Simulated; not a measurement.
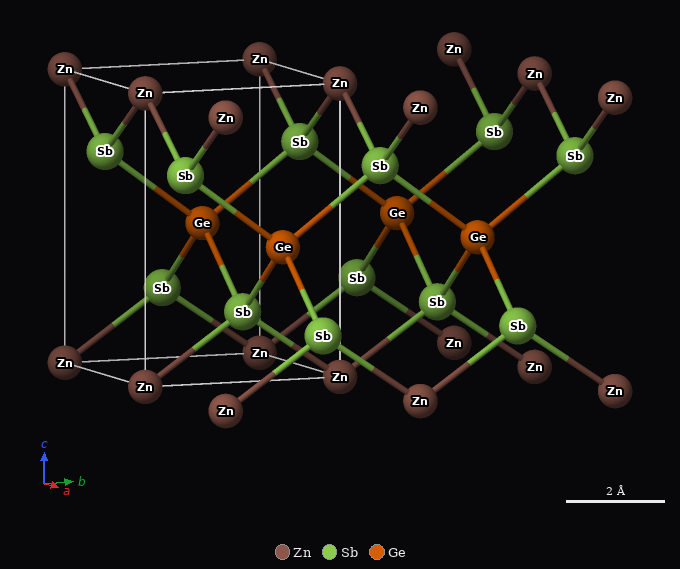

*The structure as given in the input (ball-and-stick view of the cell of the calculation, repeated 2 × 2 × 1, seen slightly off an axis). An atom can appear more than once, as a periodic image.*

Near neighbours in the periodic cell (some may lie outside the picture): Zn has 4 Sb at 2.61 Å; Sb has 2 Ge at 2.68 Å and 2 Zn at 2.61 Å; Ge has 4 Sb at 2.68 Å.

# Single-point calculation, with input and output: ZnGeSb2

ZnGeSb2 (P-4m2, 4 atoms in the cell), computed with independent-particle optics of PBE bands, plane waves, PAW, no spin polarisation.

The structure was built on a prototype by a generator; it need not be a known phase. The geometry comes from this level: r2SCAN.

The program's output
```
Engine: dft, aarch64-unknown-linux-gnu
Pseudopotentials: kind: paw
Pseudopotential: Zn, paw, valence charge 12, recommended cutoff 420 eV (normal), Zn.paw
Pseudopotential: Sb, paw, valence charge 15, recommended cutoff 420 eV (normal), Sb.paw
Pseudopotential: Ge, paw, valence charge 14, recommended cutoff 420 eV (normal), Ge.paw
Functional definition: PBE
  parameter kappa = 0.804
  parameter beta = 0.06672455060314922
  exchange = pbe_x(kappa = kappa, mu = beta*pi^2/3)
  correlation = pbe_c(beta = beta)
Crystal: 4 atoms, lattice volume = 113.914 Å³
Basis set: ecut = 420 eV, 2221 PW (Γ)
Bands: 34, of which v1, the nominal top of the filled ones, is band 28 counted from 1 (27 counted from 0)
Symmetry: 8 space group operations
Space group: P-4m2 (ITA 115), of the structure as read, at distance tolerance 4.8e-5 Å
k-points: 18 of 64 (time reversal used)
Non-local potential: Zn, projectors of the file, l = 0: 2, l = 1: 2, l = 2: 3, l = 3: 1
Non-local potential: Sb, projectors of the file, l = 0: 2, l = 1: 2, l = 2: 2, l = 3: 2
Non-local potential: Ge, projectors of the file, l = 0: 2, l = 1: 2, l = 2: 3, l = 3: 1
PAW form: soft (Blöchl's): semilocal exchange-correlation on the pseudo side does not see the compensation charge
PAW one-centre angular grid: Zn, 590 points (default); XC on 64 Gauss nodes
PAW one-centre angular grid: Sb, 590 points (default); XC on 64 Gauss nodes
PAW one-centre angular grid: Ge, 590 points (default); XC on 64 Gauss nodes
Initial density: superposition of atomic densities (neutral atoms: chi_scale 0, normalization atom), corrected by the library's trained network
Initial wavefunctions: pseudopotential atomic-orbital guess
Functional: x = pbe(κ = 0.804, μ = 0.2195149727645171), c = pbe(β = 0.06672455060314922)
SCF iter   1: F=—  HF=-20582.893730 eV  |F-HF|=—  |Δ(HF+E_count)|=         —  Δρ=1.46e-3  dr2=4.89e-3  ethr=1.77e-3  ⟨swp⟩=7.5  Hψ=2726  notcnv=0  defer=1
preconditioner: auto → LDOS  [insulator: Δε(μ)=0.185 eV  Ē_g=9.094 eV  σ=0.020 eV  W_gap=0.78  n_scr=28 (ndim 8)  ℏωp=17.7 eV  f_vac=0.083  D(μ)=1.24/eV (n_scr^D=2)  ε∞_Penn≈4.8  β→1.0]
SCF iter   2: F=—  HF=-20582.892969 eV  |F-HF|=—  |Δ(HF+E_count)|=   7.61e-4  Δρ=1.81e-3  dr2=4.30e-3  ethr=8.74e-6  ⟨swp⟩=2.9  Hψ=1398  notcnv=0  defer=24
SCF iter   3: F=—  HF=-20582.891670 eV  |F-HF|=—  |Δ(HF+E_count)|=   1.30e-3  Δρ=8.81e-4  dr2=5.06e-4  ethr=7.68e-6  ⟨swp⟩=2.2  Hψ=1179  notcnv=0  defer=24
SCF iter   4: F=—  HF=-20582.891429 eV  |F-HF|=—  |Δ(HF+E_count)|=   2.41e-4  Δρ=2.08e-4  dr2=5.46e-5  ethr=9.03e-7  ⟨swp⟩=2.0  Hψ=831  notcnv=0  defer=24
SCF iter   5: F=—  HF=-20582.891412 eV  |F-HF|=—  |Δ(HF+E_count)|=   1.75e-5  Δρ=4.12e-5  dr2=1.47e-6  ethr=9.75e-8  ⟨swp⟩=2.0  Hψ=1092  notcnv=0  defer=24
SCF iter   6: F=—  HF=-20582.891405 eV  |F-HF|=—  |Δ(HF+E_count)|=   6.83e-6  Δρ=1.25e-5  dr2=1.60e-7  ethr=2.63e-9  ⟨swp⟩=2.0  Hψ=1092  notcnv=0  defer=24
SCF iter   7: F=—  HF=-20582.891405 eV  |F-HF|=—  |Δ(HF+E_count)|=   3.28e-8  Δρ=1.87e-6  dr2=1.77e-9  ethr=2.86e-10  ⟨swp⟩=2.2  Hψ=993  notcnv=0  defer=24
SCF iter   8: F=—  HF=-20582.891405 eV  |F-HF|=—  |Δ(HF+E_count)|=   3.03e-9  Δρ=2.54e-7  dr2=7.26e-11  ethr=3.16e-12  ⟨swp⟩=2.2  Hψ=1066  notcnv=0  defer=24
SCF iter   9: F=-20582.891405 eV  HF=-20582.891405 eV  |F-HF|=1.46e-11  |Δ(HF+E_count)|=  7.28e-12  Δρ=7.32e-8  dr2=5.01e-12  ethr=1.00e-12  ⟨swp⟩=7.8  Hψ=1891  notcnv=0
SCF 1 converged in 9 iterations: F = -20582.891405 eV  dr2 = 5.01e-12
  greatest PAW one-centre occupation: 0.998 electrons in one spin orbital (limit 2), on the Ge atom at site 2 (counted from 0), in its partial waves of l = 2
```

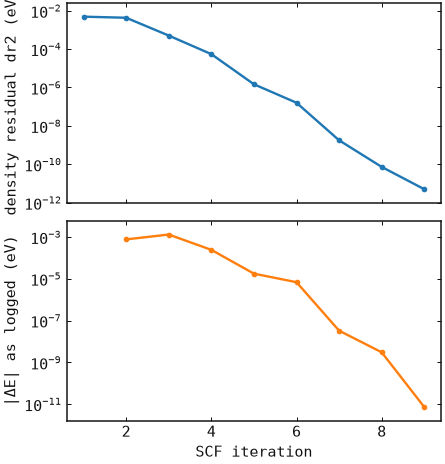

*Convergence of the self-consistent field: density residual dr2 and size of the energy change against the SCF iteration.*

The residual falls at every step.

```
NSCF: frozen V_eff on 18 k-points
Optics k sum: 0 of 18 k-points
Optics k sum: 1 of 18 k-points
Optics k sum: 2 of 18 k-points
Optics k sum: 3 of 18 k-points
Optics k sum: 4 of 18 k-points
Optics k sum: 5 of 18 k-points
Optics k sum: 6 of 18 k-points
Optics k sum: 7 of 18 k-points
Optics k sum: 8 of 18 k-points
Optics k sum: 9 of 18 k-points
Optics k sum: 10 of 18 k-points
Optics k sum: 11 of 18 k-points
Optics k sum: 12 of 18 k-points
Optics k sum: 13 of 18 k-points
Optics k sum: 14 of 18 k-points
Optics k sum: 15 of 18 k-points
Optics k sum: 16 of 18 k-points
Optics k sum: 17 of 18 k-points
Optics k sum: 18 of 18 k-points
Optics k sum: 0 of 18 k-points
Optics k sum: 1 of 18 k-points
Optics k sum: 2 of 18 k-points
Optics k sum: 3 of 18 k-points
Optics k sum: 4 of 18 k-points
Optics k sum: 5 of 18 k-points
Optics k sum: 6 of 18 k-points
Optics k sum: 7 of 18 k-points
Optics k sum: 8 of 18 k-points
Optics k sum: 9 of 18 k-points
Optics k sum: 10 of 18 k-points
Optics k sum: 11 of 18 k-points
Optics k sum: 12 of 18 k-points
Optics k sum: 13 of 18 k-points
Optics k sum: 14 of 18 k-points
Optics k sum: 15 of 18 k-points
Optics k sum: 16 of 18 k-points
Optics k sum: 17 of 18 k-points
Optics k sum: 18 of 18 k-points
Optics k sum: 0 of 18 k-points
Optics k sum: 1 of 18 k-points
Optics k sum: 2 of 18 k-points
Optics k sum: 3 of 18 k-points
Optics k sum: 4 of 18 k-points
Optics k sum: 5 of 18 k-points
Optics k sum: 6 of 18 k-points
Optics k sum: 7 of 18 k-points
Optics k sum: 8 of 18 k-points
Optics k sum: 9 of 18 k-points
Optics k sum: 10 of 18 k-points
Optics k sum: 11 of 18 k-points
Optics k sum: 12 of 18 k-points
Optics k sum: 13 of 18 k-points
Optics k sum: 14 of 18 k-points
Optics k sum: 15 of 18 k-points
Optics k sum: 16 of 18 k-points
Optics k sum: 17 of 18 k-points
Optics k sum: 18 of 18 k-points
Optics k sum: 0 of 18 k-points
Optics k sum: 1 of 18 k-points
Optics k sum: 2 of 18 k-points
Optics k sum: 3 of 18 k-points
Optics k sum: 4 of 18 k-points
Optics k sum: 5 of 18 k-points
Optics k sum: 6 of 18 k-points
Optics k sum: 7 of 18 k-points
Optics k sum: 8 of 18 k-points
Optics k sum: 9 of 18 k-points
Optics k sum: 10 of 18 k-points
Optics k sum: 11 of 18 k-points
Optics k sum: 12 of 18 k-points
Optics k sum: 13 of 18 k-points
Optics k sum: 14 of 18 k-points
Optics k sum: 15 of 18 k-points
Optics k sum: 16 of 18 k-points
Optics k sum: 17 of 18 k-points
Optics k sum: 18 of 18 k-points
output.optics: what the bands over the 61 summed would add to eps1, eps2 and the energy-loss function is held between a lower and an upper bound (8 Lanczos steps). eps1, eps2 and their loss function (loss_summed_bands) are given on every row as the summed bands alone make them. Along an axis, on a row where the two bounds hold the loss function to about 1 % of the greater of itself and 0.5 % of |1/eps|, its cell (loss_completed) is given, with the completed eps1 and eps2 that it is formed of (a cell that is left empty reads nan in the table and null in the record). The two bounds hold it so along every axis on all 240 rows up to 12.000 eV. The run works to bound the rows up to 12.000 eV and no higher ones: a peak of the loss function over that energy may be left empty with no warning. To have the run work for it, set output.optics.bands.spectra_wanted_up_to to a higher energy. perfect_screening_sum, loss_f_sum_n_eff and, beside carriers, perfect_screening_limit are those of loss_summed_bands: over the bounded function the two sums would run over rows that are not all bounded, and lack what the bands left out lay past the top of the energy grid. Bounded is said of the bands left out alone, which are those that the basis at basis.ecutwfc holds: it says nothing of that cutoff, of the k-point mesh, of what the sum inside its cells errs by (eps2_relative_error), of the factors of all_electron_strengths, nor of how far the SCF is converged. The bands left out are taken at the k-points, and what their mean over the points' cells stands off that by is in neither bound: the run's estimate of it, which the test of a row counts in, is 0.05 % of |eps| at the most among the values given; where the mean stood off by over 0.5 % the points' spread read 0.1 to 3 times that
SCF converged after 9 iterations
Free energy (F): -20582.891405 eV
Harris-Foulkes:  -20582.891405 eV  (|F-HF|=1.46e-11)
Internal energy: -20582.889876 eV  (E = F + TS)
E sigma→0 (E₀):  -20582.890641 eV
Entropy (-TS):   -0.001529 eV (-0.382 meV/atom)
Fermi energy:    7.681246 eV
--- Per-component energies (eV) ---
  E_band       = -544.996313
  E_kinetic    = 656.739643
  E_local      = -8052.508467  (includes V_loc(G=0)·N_el)
  E_nonlocal   = 1754.577694
  E_hartree    = 3550.676621
  E_xc         = -489.481643
  E_vxc        = -308.815622  (∫ρ·V_xc dr)
  E_paw        = -12996.987150  (= ΣΔE_a)
  E_vpaw       = -1696.342690  (= ΣTr[D̂ρ^β])
  E_aug_tail   = 0.000008  (compensation charges beyond the density's cutoff)
  E_ewald      = -5005.906583
  E_smearing   = -0.001529  (= −TS)
  E_closure    = 0.000000  (closes the sum)
  Σ components = -20582.891405   (vs F -20582.891405, Δ=0.00e0)
--- Band table (eV; the first three rows and the last of 18) ---
  k-point 0: bands = ["-21.1616", "-21.1616", "-21.1591", "-21.1581", "-21.0680", "-21.0643", "-21.0534", "-21.0534", "-21.0317", "-21.0314", "-17.1817", "-17.1817", "-17.1796", "-17.1755", "-17.1625", "-4.0786", "-1.6091", "0.2908", "0.5079", "0.5079", "0.6301", "0.6978", "0.8309", "4.9143", "4.9143", "7.1250", "7.6341", "7.9251", "7.9251", "8.7563", "9.5814", "10.2704", "10.2704", "10.7929"]
  k-point 1: bands = ["-21.1615", "-21.1615", "-21.1591", "-21.1581", "-21.0675", "-21.0648", "-21.0535", "-21.0535", "-21.0318", "-21.0313", "-17.1817", "-17.1817", "-17.1796", "-17.1755", "-17.1625", "-3.9227", "-2.1265", "0.2468", "0.5045", "0.5045", "0.6122", "0.6301", "1.7528", "5.1130", "5.1130", "5.7031", "7.2308", "7.2308", "8.1512", "8.8804", "10.3638", "10.7156", "11.2110", "11.2110"]
  k-point 2: bands = ["-21.1615", "-21.1615", "-21.1591", "-21.1581", "-21.0664", "-21.0659", "-21.0535", "-21.0535", "-21.0319", "-21.0312", "-17.1817", "-17.1817", "-17.1796", "-17.1754", "-17.1625", "-3.6859", "-2.6259", "0.2353", "0.5012", "0.5012", "0.6057", "0.6301", "2.8063", "4.4698", "5.4238", "5.4238", "6.5924", "6.5924", "8.5355", "8.5863", "10.9684", "11.0746", "12.2993", "12.2993"]
  k-point 17: bands = ["-21.1633", "-21.1617", "-21.1539", "-21.1539", "-21.0681", "-21.0681", "-21.0565", "-21.0536", "-21.0266", "-21.0266", "-17.1851", "-17.1851", "-17.1759", "-17.1707", "-17.1639", "-1.5911", "-1.5911", "-1.1100", "0.5224", "0.5454", "0.6449", "0.8288", "0.8288", "2.7535", "3.8090", "4.5101", "4.5101", "5.0381", "10.2607", "11.5235", "11.5235", "11.6691", "12.6699", "12.6699"]
```

This output came from the following input.

Input file
```yaml
crystal:
  lattice:
    - [4.3293953797, 0.0, 0.0]
    - [0.0, 4.3293953797, 0.0]
    - [0.0, 0.0, 6.0774914114]
  atoms:
    - { symbol: Zn, position: [0.0, 0.0, 0.0] }
    - { symbol: Sb, position: [0.0, 0.5, 0.2389723063] }
    - { symbol: Ge, position: [0.5, 0.5, 0.5] }
    - { symbol: Sb, position: [0.5, 0.0, 0.7610276937] }
kpoints:
  mp_grid: { grid: [4, 4, 4] }
hamiltonian:
  xc: pbe
scf:
  occupations: { method: fermi_dirac, width: 0.02 }
output:
  optics:
    e_range: [0, 12]
    de: 0.05
    sigma: 0.1
    bands: { spectra_wanted_up_to: 12 }
```

Launched with:
```bash
dft run input.yaml --threads 4 --pin off --max-ram 3686MiB --backend cpu --events-out ev --progress --plain --runs-dir out
```

Key numbers

```csv
quantity,value
outcome,converged
space group (tolerance 0.01 Å),P-4m2 (115)
electrons treated,56
free energy,−20582.8914 eV
Fermi energy,7.681 eV
band gap,none (metallic)
hardware,"4 threads of Arm Neoverse V2, 24 GiB of memory available, shared host"
wall time,50 s (CPU time 2.9 min)
peak memory,0.91 GiB
```

Notes

The program warns: the optical spectrum is taken on partly filled bands.
